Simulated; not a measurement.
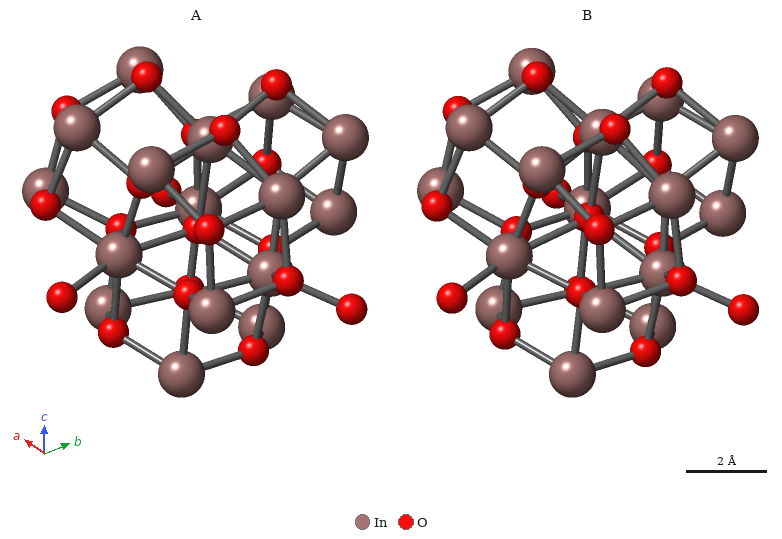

Two geometries of a defect cell of composition In32O49, drawn at one scale. One is the start of a relaxation, the other its converged end. Style: ball-and-stick. Shown: the atoms within 5.0 Å of the atom that moves most (axes of the cell of the calculation (origin shifted)), from a free direction.

Computed with an electronic-structure code, DFT, PBEsol, PAW, plane waves. (plane-wave cutoff 420 eV; k-point mesh 1 × 1 × 1; mesh shifted by (0.25, 0.25, 0.25); collinear spin; atoms relaxed in a fixed cell; force threshold 0.03 eV/Å; at most 80 steps)

Question: Which of the two is the end point?

Answer: Structure A is the relaxed one. The atoms of the start lie slightly off their symmetric places, so part of the fall in energy undoes that. The atom that moves furthest is an O atom (0.27 Å along [−1 −1 −2]). Largest moves by element: O 0.27 Å, In 0.21 Å. The cell doesn't change. Near-neighbour distances that change, for instance: In–O 2.404 → 2.260 Å, In–O 2.172 → 2.308 Å, In–O 2.360 → 2.258 Å, In–O 2.248 → 2.160 Å. Among the angles between lasting bonds that change: In–O–In 128.5° → 116.2°, In–O–In 127.2° → 116.2°, In–O–In 126.1° → 116.2°. Over 7 geometry steps the energy falls by 1.025 eV per cell of the calculation. Largest force component: 1.5 eV/Å at the start, 0.017 eV/Å at the end.

The PBEsol relaxation behind this (81 atoms in its input) took 16 s (wall time) on one NVIDIA GB300 GPU, with 8 threads of Arm Neoverse V2. Command: `dft run in.yaml --threads 8 --pin off --max-ram 118750MiB --runs-dir r --events-out ev --progress --plain --backend cuda --devices 0,`. The host was shared, and the program was a development build.
